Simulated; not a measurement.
# NdV3, from a guessed structure to a relaxed one, part 2 of 2

This structure for NdV3 is made up. Its elements were placed in a known structure type with a cell scaled to their sizes. What cell does the guess relax to, and how far off was it?

DFT, PBEsol, plane-wave PAW, default files, scalar-relativistic, ferromagnetic start, cell and ions relaxed at zero pressure (the session's first sound run).

So far, absolute magnetization (μB): step 2 (relaxation of the guess) 5.73. The relaxed cell has a = 3.977 Å (conventional setting).

In doubt: a part-filled 4f shell, where there is one, can sit in one of many states, so energies may not be the lowest and differences between runs may mislead; derivatives with an open 4f shell can jump between states, which bears on forces and vibrations.

### Step 3. Electronic structure of the relaxed cell

A second self-consistent run takes a narrower smearing and the mesh shown in its input; the bands follow along the standard path of the relaxed lattice.

This step: DFT, PBEsol, plane-wave PAW, default files, scalar-relativistic, ferromagnetic start, bands and density of states at the relaxed cell.

input.yaml

```yaml
crystal:
  lattice:
    - [3.9767453703, 0.0, 0.0]
    - [0.0, 3.9767453703, 0.0]
    - [0.0, 0.0, 3.9767453703]
  atoms:
    - { symbol: Nd, position: [0.0, 0.0, 0.0], spin: 3.0 }
    - { symbol: V, position: [0.5, 0.5, 0.0], spin: 0.7 }
    - { symbol: V, position: [0.0, 0.5, 0.5], spin: 0.7 }
    - { symbol: V, position: [0.5, 0.0, 0.5], spin: 0.7 }
magnetization:
  spin_polarized: true
kpoints:
  mp_grid: { grid: [8, 8, 8] }
  band_path:
    path:
      - [[0.0, 0.0, 0.0], [0.0, 0.5, 0.0], [0.5, 0.5, 0.0], [0.0, 0.0, 0.0], [0.5, 0.5, 0.5], [0.0, 0.5, 0.0]]
      - [[0.5, 0.5, 0.0], [0.5, 0.5, 0.5]]
    npoints: 13
scf:
  occupations: { method: fermi_dirac, width: 0.03 }
  n_extra_bands: 11
hamiltonian:
  xc: pbesol
  pseudopotentials: { kind: paw }
output:
  forces: true
  stress: true
  write_bands: true
  dos: { projected: true }
  write_density: true
  write_potential: true
  elf: true
  volumetric_format: npy
```

The run is started by

```console
> dft run input.yaml --threads 4 --pin off --max-ram 10240MiB --backend cpu --events-out ev --progress --plain --runs-dir out
```

Numbers of over 12 decimals in the logs are rounded to 6 here.

The program printed:

```text
[...]
Nd: projections on atomic orbitals take those of the free atom [Kr 4d10] 4f4 5s2 5p6 5d0 6s2, of charge +0.00 (hamiltonian.pseudopotentials.projection_atoms); the dataset's partial waves leave at most 1.1e-3 of an orbital's norm unspanned inside its sphere
[...]
Crystal: 4 atoms, lattice volume = 62.890 Å³
Basis set: ecut = 420 eV, 1237 PW (Γ), exchange–correlation on 54×54×54 points (8 copies of the dense FFT grid, shifted against one another)
Bands: 38, of which v1, the nominal top of the filled ones, is band 27 counted from 1 (26 counted from 0)
Symmetry: 48 space group operations
[...]
k-points: 35 of 512
[...]
Starting moments: Σ|m| = 5.1 μB on 4 of 4 sites
[...]
SCF iter   1: F=—  HF=-15891.198401 eV  |F-HF|=—  |Δ(HF+E_count)|=         —  Δρ=7.83e-2 (↑7.83e-2 ↓4.43e-2)  dr2=7.20e0  dr2_m=7.76e-1  M=4.116 μB ∫|m|=4.116 μB  β_m=0.30  ethr=3.10e-3  ⟨swp⟩=5.2  Hψ=9035  notcnv=0
[...]
SCF iter   7: F=—  HF=-15889.008538 eV  |F-HF|=—  |Δ(HF+E_count)|=         —  Δρ=7.98e-3 (↑7.98e-3 ↓1.29e-3)  dr2=8.48e-3  dr2_m=1.02e-2  M=5.773 μB ∫|m|=5.775 μB  β_m=0.92  ethr=3.66e-6  ⟨swp⟩=2.4  Hψ=4230  notcnv=0  defer=178
[...]
iteration 7: the lowest order of the open f orbitals that was found in this iteration's bands is taken; no other order was found there
SCF iter   8: F=—  HF=-15889.085874 eV  |F-HF|=—  |Δ(HF+E_count)|=         —  Δρ=2.93e-2 (↑2.93e-2 ↓2.91e-3)  dr2=8.04e-1  dr2_m=1.09e-1  M=5.902 μB ∫|m|=5.903 μB  β_m=0.92  ethr=3.66e-6  ⟨swp⟩=3.3  Hψ=5510  notcnv=0  defer=178
[...]
SCF iter  32: F=-15889.252375 eV  HF=-15889.252375 eV  |F-HF|=7.01e-9  |Δ(HF+E_count)|=   1.42e-9  Δρ=2.59e-6 (↑2.59e-6 ↓6.62e-7)  dr2=7.12e-9  dr2_m=8.76e-10  M=5.605 μB ∫|m|=5.606 μB  ethr=8.45e-12  ⟨swp⟩=5.1  Hψ=13261  notcnv=0
SCF 1 converged in 32 iterations: F = -15889.252375 eV  dr2 = 7.12e-9
[...]
NSCF: frozen V_eff on 80 k-points
SCF converged after 32 iterations
an eigenvalue changed by more than its tolerance at an iteration that met the thresholds in force, so the SCF went on 1 time: the last check found none over its tolerance
Magnetization: 5.6054 μB (29.3027 up, 23.6973 down)
Absolute magnetization: 5.6062 μB (∫|ρ↑−ρ↓|, with the PAW one-centre terms)
[...]
Per-site moments (μB) at R_I (Å): [(3.037351, 1.159943), (0.667652, 1.159943), (0.667652, 1.159943), (0.667652, 1.159943)]
Free energy (F): -15889.252375 eV
[...]
Internal energy: -15889.231193 eV  (E = F + TS)
E sigma→0 (E₀):  -15889.241784 eV
Entropy (-TS):   -0.021182 eV (-5.295 meV/atom)
Fermi energy:    17.410873 eV
[...]
--- Stress (GPa, compression-positive) ---
       -0.082532       0.000000      -0.000000
       -0.000000      -0.082532       0.000000
        0.000000       0.000000      -0.082532
  P = ⅓ Tr σ = -0.0825 GPa (-0.825 kbar)
--- Band table (eV; the first three rows and the last of 70) ---
  k-point 0 ↑: bands = [... 23 lower, 17.2457, 17.2457, 17.2457, 17.3398, 17.3398, 17.3398, 17.5613, 17.5613, ... 7 higher]
  k-point 1 ↑: bands = [... 23 lower, 17.1130, 17.1130, 17.1378, 17.2015, 17.5323, 17.5323, 17.5340, 17.5753, ... 7 higher]
  k-point 2 ↑: bands = [... 23 lower, 16.7201, 17.0095, 17.0095, 17.0679, 17.4496, 17.4496, 17.4514, 17.9346, ... 7 higher]
  k-point 34 ↓: bands = [... 23 lower, 17.4238, 17.9972, 17.9972, 17.9972, 18.3958, 18.3958, 19.1583, 19.1583, ... 7 higher]
```

Elapsed: 20 s, on 4 threads of Intel Xeon Platinum 8488C (Sapphire Rapids), shared host; peak memory 0.55 GiB.

This step gave:

```
free energy             : -15889.2524 eV
energy at zero smearing : -15889.2418 eV
smearing term TS        : 0.02118 eV
magnetization           : 5.605 μB
absolute magnetization  : 5.606 μB
site moments            : 3.037, 0.6677, 0.6677, 0.6677 μB
pressure                : -0.08253 GPa
```

From bands.tsv, the bands that come nearest the Fermi level along the path, at its corners, in eV from the Fermi level:

```
point  band_27_up  band_28_up  band_29_up  band_30_up  band_21_dn  band_22_dn  band_23_dn  band_25_dn
    Γ       -0.07       -0.07        0.15        0.15       -2.25       -2.25        0.65        0.65
    X       -0.46       -0.46       -0.03        0.49       -0.73       -0.70       -0.70       -0.12
    M       -0.66       -0.34       -0.34       -0.33       -0.63       -0.63       -0.21       -0.16
    Γ       -0.07       -0.07        0.15        0.15       -2.25       -2.25        0.65        0.65
    R       -0.06       -0.06       -0.06        0.07        0.01        0.01        0.01        0.59
    X       -0.46       -0.46       -0.03        0.49       -0.73       -0.70       -0.70       -0.12
    M       -0.66       -0.34       -0.34       -0.33       -0.63       -0.63       -0.21       -0.16
    R       -0.06       -0.06       -0.06        0.07        0.01        0.01        0.01        0.59
```

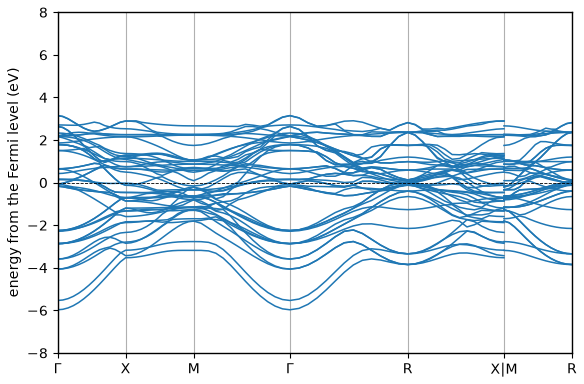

Bands along the path. 32 bands lie wholly below the window drawn.

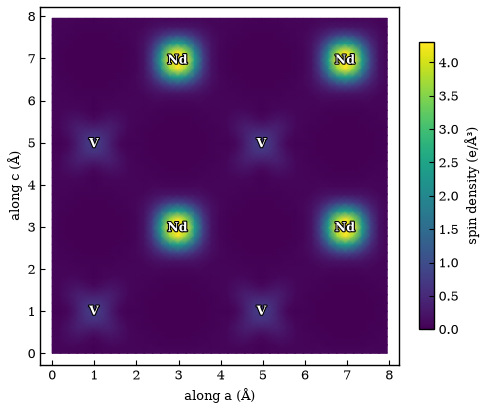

Spin density in the ac plane at fractional y = 0.000, with atoms of Nd and V within 0.2 Å of it. The map starts off the cell's origin, so that atoms lie inside it.

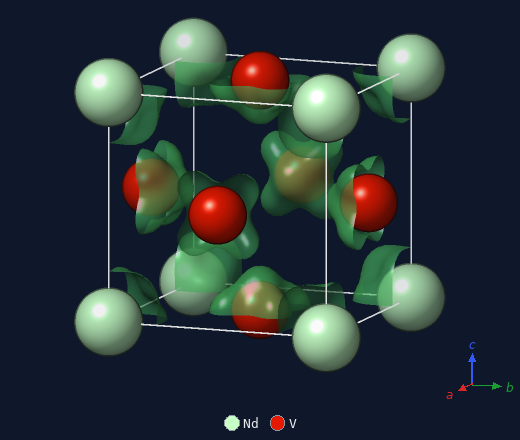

Surface of spin density = 0.12 e/Å³, which holds about 70 % of the integral of its size.

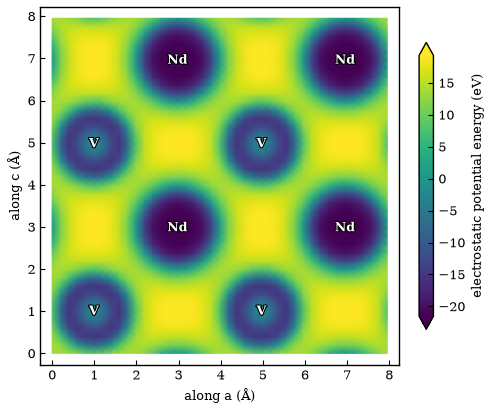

Electrostatic potential energy in the ac plane at fractional y = 0.000, with atoms of Nd and V within 0.2 Å of it. With pseudopotentials it is smooth inside the atoms' cores, unlike the true potential. The map starts off the cell's origin, so that atoms lie inside it.

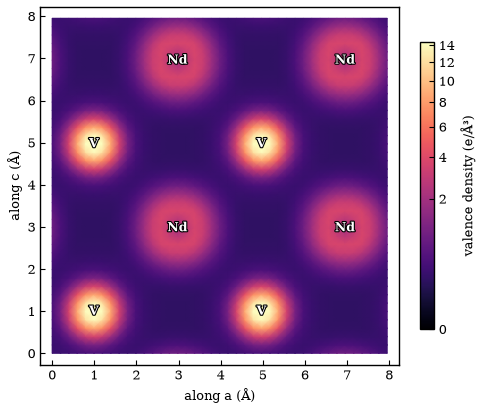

Valence density in the ac plane at fractional y = 0.000, with atoms of Nd and V within 0.2 Å of it. It is the smooth field of the valence electrons, not physical close to the nuclei. The map starts off the cell's origin, so that atoms lie inside it. The colour scale is stretched toward low values.

### Step 4. Results

```
space group, relaxed : Pm-3m
conventional cell    : a = 3.977, b = 3.977, c = 3.977 Å; α = 90.0°, β = 90.0°, γ = 90.0°
volume per atom      : 15.72 Å³ (guess 17.62)
total moment         : 5.73 μB in the cell of 4 atoms
```

What this shows: NdV3 relaxes to Pm-3m with a = 3.977, b = 3.977 and c = 3.977 Å. The guessed volume was 12 % too large. The space group Pm-3m was held in the relaxation, so the end point is a stationary structure within it and may be a saddle against distortions or other arrangements. The input starts from parallel moments, and no other start was typed. The f shell may be open and has no Hubbard U, so its place in energy and the volume are uncertain. The electronic state may lie above the lowest one. Bands cross the Fermi level, so it is a metal or semimetal at this level. On the 8×8×8 mesh with the narrower smearing (relaxed on 7×7×7) the forces vanish, as symmetry may demand, and the largest stress component is 0.083 GPa, against the relaxation's thresholds of 0.015 eV/Å and 0.05 GPa. The cutoff wasn't tested. Spin-orbit coupling is left out, which can matter for elements this heavy. No dispersion term is used, so weakly bound directions may come out too long. Nothing here tests whether the compound is stable against decomposition.

[Logs are printed without paths, hosts, clocks, repeated set-up lines and the standing remarks that a program may print on its own settings, such as how far it seeks lower states.]

[Hosts, paths, dates, database ids (printed as entryN), source tags and the programs' standing remarks are cut or masked in the printed files.]
